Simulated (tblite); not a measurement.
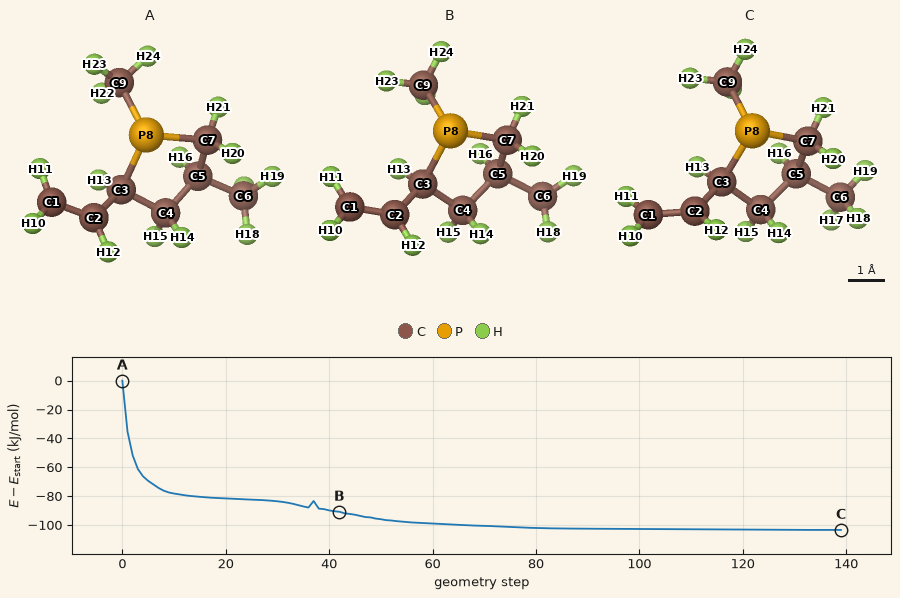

Frames of a relaxation of C₈H₁₅P, marked on the history of the run. A ball-and-stick model, seen at a tilt.

These are results of tblite 0.8.0, GFN2-xTB geometry optimisation, gas phase, not measurements. 

Question: What happens along the run?

Answer: H11 moves most after the best rigid fit: 1.03 Å. Largest moves by element: H 1.03 Å, C 0.43 Å, P 0.34 Å. Some distances before and after: C4–H15 1.134 → 1.092 Å, C3–C4 1.491 → 1.531 Å, C3–P8 1.870 → 1.902 Å, C6–H19 1.120 → 1.088 Å. Among the angles between lasting bonds that change: C3–P8–C9 109.5° → 98.0°, H10–C1–H11 125.5° → 116.2°, C5–C7–P8 99.1° → 108.2°. Among other motions, torsion angles change about C5–C6 by about 55°, C2–C3 by about 45°, P8–C9 by about 45°. After 139 geometry steps the energy has fallen by 103.4 kJ/mol. Cost: 3.9 s on 1 thread of AMD EPYC, with other jobs on the host. From step 0 to 42: H atoms move most (0.70 Å), energy −90.8 kJ/mol. From step 42 to 139: H11 moves most (0.78 Å), energy −12.6 kJ/mol.
